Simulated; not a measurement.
**TiMo: one candidate of a structure search**

Where does this trial cell of TiMo go when cell and atoms are let free?

Program: an electronic-structure code. Level of theory: DFT PBE, scalar-relativistic, plane waves, PAW. These are calculated values, not measurements.

**1. The starting structure**

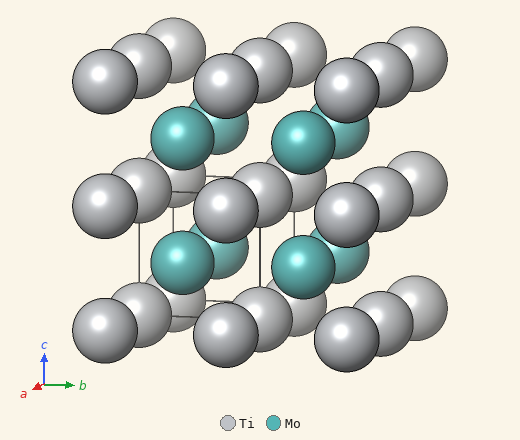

The starting structure, seen slightly off an axis (titanium light grey, molybdenum teal). 2×2×2 cells are drawn. Atoms on the faces are drawn again on the opposite ones.

Structure file:

```
Ti Mo
1.0
     3.16812    0.00000    0.00000
     0.00000    3.16812    0.00000
     0.00000    0.00000    3.16812
Ti Mo
1 1
Direct
  0.00000 0.00000 0.00000
  0.50000 0.50000 0.50000
```

A structure generator made this guess: random cell by space group and Wyckoff sites (Pm-3m, No. 221). Its size is a rough estimate.

**2. Probe: one point on a coarse mesh**

Input file input.yaml:

```yaml
crystal:
  lattice:
    - [3.16811963, 0.0, 0.0]
    - [0.0, 3.16811963, 0.0]
    - [0.0, 0.0, 3.16811963]
  atoms:
    - { symbol: Ti, position: [0.0, 0.0, 0.0] }
    - { symbol: Mo, position: [0.5, 0.5, 0.5] }
basis:
  ecutwfc: 420
kpoints:
  mp_grid: { grid: [6, 6, 6] }
hamiltonian:
  xc: pbe
scf:
  occupations: { method: gaussian, width: 0.1 }
  lower_state_search: "off"
output:
  forces: true
  stress: true
  eigenvalues: true
```

Started as:

```
> dft run input.yaml --threads 1 --pin off --max-ram 2560MiB --backend cpu --events-out ev --progress --plain --runs-dir out
```

The log of the run, cut to the lines that bear on the results:

```text
Warning: RAYON_NUM_THREADS=1 ignored (pool sized by the plan → 1); use --threads N
[...]
Pseudopotentials: kind: paw
Pseudopotential: Ti, paw, valence charge 12, recommended cutoff 420 eV (normal), Ti.paw
Pseudopotential: Mo, paw, valence charge 14, recommended cutoff 420 eV (normal), Mo.paw
Functional definition: PBE
[...]
Crystal: 2 atoms, lattice volume = 31.798 Å³
Basis set: ecut = 420 eV, 619 PW (Γ), exchange–correlation on 48×48×48 points (8 copies of the dense FFT grid, shifted against one another)
Bands: 17, of which v1, the nominal top of the filled ones, is band 13 counted from 1 (12 counted from 0)
Symmetry: 48 space group operations
Space group: Pm-3m (ITA 221), of the structure as read, at distance tolerance 3.2e-5 Å
k-points: 20 of 216
[...]
SCF iter   1: F=—  HF=-7455.779563 eV  |F-HF|=—  |Δ(HF+E_count)|=         —  Δρ=1.10e-2  dr2=5.85e-2  ethr=1.77e-3  ⟨swp⟩=4.9  Hψ=1431  notcnv=0
[...]
SCF iter   6: F=-7455.774273 eV  HF=-7455.774273 eV  |F-HF|=1.59e-8  |Δ(HF+E_count)|=   3.11e-7  Δρ=1.23e-5  dr2=3.50e-8  ethr=3.85e-10  ⟨swp⟩=3.2  Hψ=1329  notcnv=0
[...]
SCF converged after 6 iterations
Free energy (F): -7455.774273 eV
[...]
E sigma→0 (E₀):  -7455.768170 eV
Entropy (-TS):   -0.012207 eV (-6.104 meV/atom)
Fermi energy:    17.160488 eV
[...]
--- Forces (eV/Å), atoms counted from 1 ---
  atom   1  Ti    -0.00000000    -0.00000000     0.00000000
  atom   2  Mo     0.00000000     0.00000000     0.00000000
[...]
--- Stress (GPa, compression-positive) ---
       -0.747193       0.000000       0.000000
       -0.000000      -0.747193       0.000000
        0.000000       0.000000      -0.747193
  P = ⅓ Tr σ = -0.7472 GPa (-7.472 kbar)
--- Band table (eV; the first three rows and the last of 20) ---
  k-point 0: bands = ["-42.9484", "-38.9573", "-17.0067", "-17.0067", "-17.0067", "-15.0945", "-15.0945", "-15.0945", "10.9884", "13.6554", "13.6554", "17.4996", "17.4996", "17.4996", "20.0478", "20.0478", "21.7254"]
[...]
```

Wall time 1 s (1 thread of Intel Xeon at 2.70GHz, shared host); peak memory 0.31 GiB.

From the probe: pressure -0.7 GPa, largest force 0.00 eV/Å, gap on this mesh none (metal). A cheap, loose relaxation comes first.

**3. Rough relaxation on the coarse mesh**

Changes to input.yaml since step 2:

```diff
@@ -21 +21,6 @@
   eigenvalues: true
+relax:
+  adjacent_minimum: "off"
+  f_tol: 0.04
+  max_steps: 70
+  cell: { stress_tol: 0.4 }
```

Started as:

```
> dft run input.yaml --threads 1 --pin off --max-ram 2560MiB --backend cpu --events-out ev --progress --plain --runs-dir out
```

The log of the run, cut to the lines that bear on the results:

```text
Warning: RAYON_NUM_THREADS=1 ignored (pool sized by the plan → 1); use --threads N
[...]
Pseudopotentials: kind: paw
Pseudopotential: Ti, paw, valence charge 12, recommended cutoff 420 eV (normal), Ti.paw
Pseudopotential: Mo, paw, valence charge 14, recommended cutoff 420 eV (normal), Mo.paw
Functional definition: PBE
[...]
Crystal: 2 atoms, lattice volume = 31.798 Å³
Basis set: ecut = 420 eV, 619 PW (Γ), exchange–correlation on 48×48×48 points (8 copies of the dense FFT grid, shifted against one another)
Bands: 17, of which v1, the nominal top of the filled ones, is band 13 counted from 1 (12 counted from 0)
Symmetry: 48 space group operations
Space group: Pm-3m (ITA 221), of the structure as read, at distance tolerance 3.2e-5 Å
k-points: 20 of 216
[...]
SCF iter   1: F=—  HF=-7455.779563 eV  |F-HF|=—  |Δ(HF+E_count)|=         —  Δρ=1.10e-2  dr2=5.85e-2  ethr=1.77e-3  ⟨swp⟩=4.9  Hψ=1431  notcnv=0
[...]
--- Stress (GPa, compression-positive) ---
       -0.007331       0.000000      -0.000000
        0.000000      -0.007331      -0.000000
       -0.000000      -0.000000      -0.007331
  P = ⅓ Tr σ = -0.0073 GPa (-0.073 kbar)
--- Band table (eV; the first three rows and the last of 20) ---
  k-point 0: bands = ["-42.8559", "-38.8590", "-16.9155", "-16.9155", "-16.9155", "-14.9949", "-14.9949", "-14.9949", "11.0666", "13.7191", "13.7191", "17.5865", "17.5865", "17.5865", "20.1476", "20.1476", "21.8373"]
[...]
--- Relaxed structure (3 steps of the walk, 2 accepted, 1 SCFs on fresh bases) ---
  F+E_penalty+E_count = -7455.77462652 eV   max|allowed force component| = 2.975e-30 eV/Å   (the final SCF, on the basis selected at the relaxed cell)
  cell:  # Å, volume = 31.6607 Å³
    - [3.1635417762715106, 9.62964972193618e-35, 6.419766481290786e-35]
    - [-3.209883240645393e-35, 3.1635417762715106, 0.0]
    - [6.419766481290786e-35, 0.0, 3.1635417762715106]
  atoms:
    - { symbol: Ti, position: [3.599547185152656e-50, 1.2238460429519025e-48, 2.879637748122124e-49] }
    - { symbol: Mo, position: [0.5, 0.5, 0.5] }
```

It took 4.2 s on 1 thread of Intel Xeon at 2.70GHz, shared host; peak memory 0.33 GiB.

Step by step:

| step | energy from step 1 (eV/cell) | largest force component (eV/Å) | pressure (GPa) | volume (Å³) |
| --- | --- | --- | --- | --- |
| 1 | 0.0000 | 0.0000 | -0.75 | 31.80 |
| 2 | 0.0001 | 0.0000 | 0.88 | 31.50 |
| 3 | -0.0004 | 0.0000 | -0.01 | 31.66 |
| 4 | -0.0004 | 0.0000 | -0.01 | 31.66 |

Step 1 is the start. Step 4 repeats the geometry before it on a plane-wave basis chosen anew for that cell, so its energy need not be comparable with the rows above. Step 2 was tried and not accepted.

|  | before | after | change |
| --- | --- | --- | --- |
| a (Å) | 3.168 | 3.164 | -0.1 % |
| b (Å) | 3.168 | 3.164 | -0.1 % |
| c (Å) | 3.168 | 3.164 | -0.1 % |
| volume (Å³/atom) | 15.90 | 15.83 | -0.4 % |
| shortest distance (Å) | 2.744 | 2.740 | -0.1 % |
| space group (0.01 Å) | Pm-3m | Pm-3m | same |

The run keeps the 48 symmetry operations of the start, so it could not have lowered the symmetry.

**4. Spin check on a coarse mesh**

Input file input.yaml:

```yaml
crystal:
  lattice:
    - [3.1635417763, 0.0, 0.0]
    - [0.0, 3.1635417763, 0.0]
    - [0.0, 0.0, 3.1635417763]
  atoms:
    - { symbol: Ti, position: [0.0, 0.0, 0.0], spin: 1.0 }
    - { symbol: Mo, position: [0.5, 0.5, 0.5], spin: 1.0 }
basis:
  ecutwfc: 420
kpoints:
  mp_grid: { grid: [6, 6, 6] }
hamiltonian:
  xc: pbe
scf:
  occupations: { method: gaussian, width: 0.1 }
  lower_state_search: "off"
output:
  forces: true
  stress: true
  eigenvalues: true
  populations: true
magnetization:
  spin_polarized: true
```

Started as:

```
> dft run input.yaml --threads 1 --pin off --max-ram 2560MiB --backend cpu --events-out ev --progress --plain --runs-dir out
```

The log of the run, cut to the lines that bear on the results:

```text
[...]
SCF converged after 18 iterations
Magnetization: 0.0000 μB (13.0000 up, 13.0000 down)
Absolute magnetization: 0.0000 μB (∫|ρ↑−ρ↓|, with the PAW one-centre terms)
Spin contamination: 0.0000 ħ² per cell (⟨S²⟩ above its minimum at these occupations)
Per-site moments (μB) at R_I (Å): [(1.5802527928254336e-6, 1.1301293619862738), (-7.863508964891778e-7, 1.1301293619862738)]
Free energy (F): -7455.774627 eV
[...]
E sigma→0 (E₀):  -7455.768611 eV
Entropy (-TS):   -0.012032 eV (-6.016 meV/atom)
Fermi energy:    17.248216 eV
[...]
--- Forces (eV/Å), atoms counted from 1 ---
  atom   1  Ti    -0.00000000     0.00000000    -0.00000000
  atom   2  Mo     0.00000000     0.00000000     0.00000000
[...]
--- Stress (GPa, compression-positive) ---
       -0.007333       0.000000       0.000000
        0.000000      -0.007333       0.000000
       -0.000000       0.000000      -0.007333
  P = ⅓ Tr σ = -0.0073 GPa (-0.073 kbar)
--- Band table (eV; the first three rows and the last of 40) ---
  k-point 0 ↑: bands = ["-42.8559", "-38.8590", "-16.9155", "-16.9155", "-16.9155", "-14.9949", "-14.9949", "-14.9949", "11.0666", "13.7191", "13.7191", "17.5865", "17.5865", "17.5865", "20.1476", "20.1476", "21.8373", "21.8373"]
[...]
--- Löwdin populations: 2 sites ---
  site symbol       q [e]    m [muB]
     0     Ti     11.5826     0.0000
     1     Mo     14.2719    -0.0000
  spilling = 0.005597 (of n_electrons = 26.000000)
```

Run time: 3.4 s. Hardware: 1 thread of Intel Xeon at 2.70GHz, shared host; peak memory 0.33 GiB.

Per atom:

```tsv
atom	Löwdin electrons
Ti1	11.58
Mo2	14.27
```

The same cell is solved with trial moments on Mo and Ti. The largest site moment that stays is 0.00 μB and the cell's total 0.00 μB. The workflow keeps spin only above 0.25 μB on a site, so the next run goes without spin.

**5. Relaxation on the finer mesh**

The end of the coarse run is made exact in the group found at a tolerance of 0.06 Å and reduced to its primitive cell.

Input file input.yaml:

```yaml
crystal:
  lattice:
    - [3.1635417763, 0.0, 0.0]
    - [0.0, 3.1635417763, 0.0]
    - [0.0, 0.0, 3.1635417763]
  atoms:
    - { symbol: Ti, position: [0.0, 0.0, 0.0] }
    - { symbol: Mo, position: [0.5, 0.5, 0.5] }
basis:
  ecutwfc: 420
kpoints:
  mp_grid: { grid: [18, 18, 18] }
hamiltonian:
  xc: pbe
scf:
  occupations: { method: gaussian, width: 0.1 }
output:
  forces: true
  stress: true
  eigenvalues: true
relax:
  adjacent_minimum: "off"
  f_tol: 0.01
  max_steps: 80
  cell: { stress_tol: 0.05 }
```

Started as:

```
> dft run input.yaml --threads 1 --pin off --max-ram 2560MiB --backend cpu --events-out ev --progress --plain --runs-dir out
```

The log of the run, cut to the lines that bear on the results:

```text
Warning: RAYON_NUM_THREADS=1 ignored (pool sized by the plan → 1); use --threads N
[...]
Pseudopotentials: kind: paw
Pseudopotential: Ti, paw, valence charge 12, recommended cutoff 420 eV (normal), Ti.paw
Pseudopotential: Mo, paw, valence charge 14, recommended cutoff 420 eV (normal), Mo.paw
Functional definition: PBE
[...]
Crystal: 2 atoms, lattice volume = 31.661 Å³
Basis set: ecut = 420 eV, 619 PW (Γ), exchange–correlation on 48×48×48 points (8 copies of the dense FFT grid, shifted against one another)
Bands: 17, of which v1, the nominal top of the filled ones, is band 13 counted from 1 (12 counted from 0)
Symmetry: 48 space group operations
Space group: Pm-3m (ITA 221), of the structure as read, at distance tolerance 3.2e-5 Å
k-points: 220 of 5832
[...]
SCF iter   1: F=—  HF=-7455.762791 eV  |F-HF|=—  |Δ(HF+E_count)|=         —  Δρ=9.59e-3  dr2=4.63e-2  ethr=1.77e-3  ⟨swp⟩=4.8  Hψ=15655  notcnv=0
[...]
--- Stress (GPa, compression-positive) ---
       -0.000408       0.000000      -0.000000
        0.000000      -0.000408      -0.000000
       -0.000000      -0.000000      -0.000408
  P = ⅓ Tr σ = -0.0004 GPa (-0.004 kbar)
--- Band table (eV; the first three rows and the last of 220) ---
  k-point 0: bands = ["-42.8841", "-38.8682", "-16.9428", "-16.9428", "-16.9428", "-15.0063", "-15.0063", "-15.0063", "11.0433", "13.7016", "13.7016", "17.5652", "17.5652", "17.5652", "20.1275", "20.1275", "21.8137"]
[...]
--- Relaxed structure (3 steps of the walk, 2 accepted, 1 SCFs on fresh bases) ---
  F+E_penalty+E_count = -7455.75882620 eV   max|allowed force component| = 3.386e-30 eV/Å   (the final SCF, on the basis selected at the relaxed cell)
  cell:  # Å, volume = 31.7018 Å³
    - [3.1649092083058905, 6.419766481290786e-35, -1.2839532962581572e-34]
    - [6.419766481290786e-35, 3.1649092083058905, 0.0]
    - [-6.419766481290786e-35, 0.0, 3.1649092083058905]
  atoms:
    - { symbol: Ti, position: [-2.3070438191677105e-48, -2.018663341771746e-48, 2.883804773959638e-49] }
    - { symbol: Mo, position: [0.5, 0.5, 0.5] }
```

It took 26 s on 1 thread of Intel Xeon at 2.70GHz, shared host; peak memory 0.45 GiB.

Relaxation path:

```
step  energy from step 1 (eV/cell)  largest force component (eV/Å)  pressure (GPa)  volume (Å³)
   1                        0.0000                          0.0000            0.22        31.66
   2                        0.0000                          0.0000           -0.25        31.75
   3                        0.0000                          0.0000            0.00        31.70
   4                        0.0000                          0.0000            0.00        31.70
```

Step 1 is the start. Step 4 repeats the geometry before it on a plane-wave basis chosen anew for that cell, so its energy need not be comparable with the rows above. Step 2 was tried and not accepted.

|  | before | after | change |
| --- | --- | --- | --- |
| a (Å) | 3.164 | 3.165 | 0.0 % |
| b (Å) | 3.164 | 3.165 | 0.0 % |
| c (Å) | 3.164 | 3.165 | 0.0 % |
| volume (Å³/atom) | 15.83 | 15.85 | +0.1 % |
| shortest distance (Å) | 2.740 | 2.741 | 0.0 % |
| space group (0.01 Å) | Pm-3m | Pm-3m | same |

The run keeps the 48 symmetry operations of the start, so it could not have lowered the symmetry.

**6. Changing settings: hubbard.sites [{species: Mo, l: d, u_eff: 2.0}], hubbard.double_counting amf, eigensolver.kind davidson**

Input file input.yaml:

```yaml
crystal:
  lattice:
    - [3.1649092083, 0.0, 0.0]
    - [0.0, 3.1649092083, 0.0]
    - [0.0, 0.0, 3.1649092083]
  atoms:
    - { symbol: Ti, position: [0.0, 0.0, 0.0] }
    - { symbol: Mo, position: [0.5, 0.5, 0.5] }
basis:
  ecutwfc: 420
kpoints:
  mp_grid: { grid: [18, 18, 18] }
hamiltonian:
  xc: pbe
  hubbard: { sites: [{ species: Mo, l: d, u_eff: 2.0 }], double_counting: amf }
scf:
  occupations: { method: gaussian, width: 0.1 }
  eigensolver: { kind: davidson }
output:
  forces: true
  eigenvalues: true
  stress: true
```

Started as:

```
> dft run input.yaml --threads 1 --pin off --max-ram 2560MiB --backend cpu --events-out ev --progress --plain --runs-dir out
```

The log of the run, cut to the lines that bear on the results:

```text
Warning: RAYON_NUM_THREADS=1 ignored (pool sized by the plan → 1); use --threads N
Ti: projections on atomic orbitals take those of the free atom [Ne] 3s2 3p6 3d2 4s2, of charge +0.00 (hamiltonian.pseudopotentials.projection_atoms); the dataset's partial waves leave at most 4.1e-7 of an orbital's norm unspanned inside its sphere
Mo: projections on atomic orbitals take those of the free atom [Ar 3d10] 4s2 4p6 4d5 5s1, of charge +0.00 (hamiltonian.pseudopotentials.projection_atoms); the dataset's partial waves leave at most 6.0e-6 of an orbital's norm unspanned inside its sphere
[...]
Pseudopotentials: kind: paw
Pseudopotential: Ti, paw, valence charge 12, recommended cutoff 420 eV (normal), Ti.paw
Pseudopotential: Mo, paw, valence charge 14, recommended cutoff 420 eV (normal), Mo.paw
Functional definition: PBE
[...]
SCF converged after 14 iterations
Free energy (F): -7455.769521 eV
[...]
E sigma→0 (E₀):  -7455.760324 eV
Entropy (-TS):   -0.018394 eV (-9.197 meV/atom)
Fermi energy:    17.217403 eV
[...]
DFT+U double counting: amf (around mean field; hamiltonian.hubbard.double_counting)
--- Forces (eV/Å), atoms counted from 1 ---
  atom   1  Ti    -0.00000000     0.00000000    -0.00000000
  atom   2  Mo     0.00000000    -0.00000000     0.00000000
[...]
--- Stress (GPa, compression-positive) ---
        0.026447       0.000000       0.000000
        0.000000       0.026447      -0.000000
        0.000000      -0.000000       0.026447
  P = ⅓ Tr σ = 0.0264 GPa (0.264 kbar)
--- Band table (eV; the first three rows and the last of 220) ---
  k-point 0: bands = ["-42.8683", "-38.8683", "-16.9289", "-16.9289", "-16.9289", "-15.0057", "-15.0057", "-15.0057", "11.0434", "13.7641", "13.7641", "17.5348", "17.5348", "17.5348", "20.1623", "20.1623", "21.7945"]
[...]
Occupation matrices written to <dir>
```

It took 16 s on 1 thread of Intel Xeon at 2.70GHz, shared host; peak memory 0.47 GiB.

```tsv
run	ending	energy change	pressure (GPa)	gap (eV)	force (eV/Å)	cycles	time
step 5	converged	0	0.0	0.00	0.00	-	26 s
variant	converged	-5.3 meV/atom (Hubbard term changed: no physical gain or loss)	0.0	0.00	0.00	14	16 s
```

Changing the Hubbard U, double counting of the Hubbard term and solver moves the energy by -5.3 meV/atom. The U term adds an energy of its own, so the shift says nothing about which run is better.

**7. What came out**

| quantity | value |
| --- | --- |
| symmetry at the end (tolerance 0.05 Å) | space group Pm-3m (No. 221) |
| conventional cell | a = 3.165 Å, b = 3.165 Å, c = 3.165 Å, α = 90.00°, β = 90.00°, γ = 90.00° |
| volume | 15.85 Å³/atom |
| energy over the elements | -0.03 eV/atom |
| gap on the mesh | none (metal) |

What this shows: The space group Pm-3m (No. 221) is kept, at nearly the size of the first guess. The formation energy of this structure is too near zero to say whether it is bound against the elements. No finished test with a distortion of lower symmetry is shown, so the end may be a saddle point. Other magnetic orders were not searched.
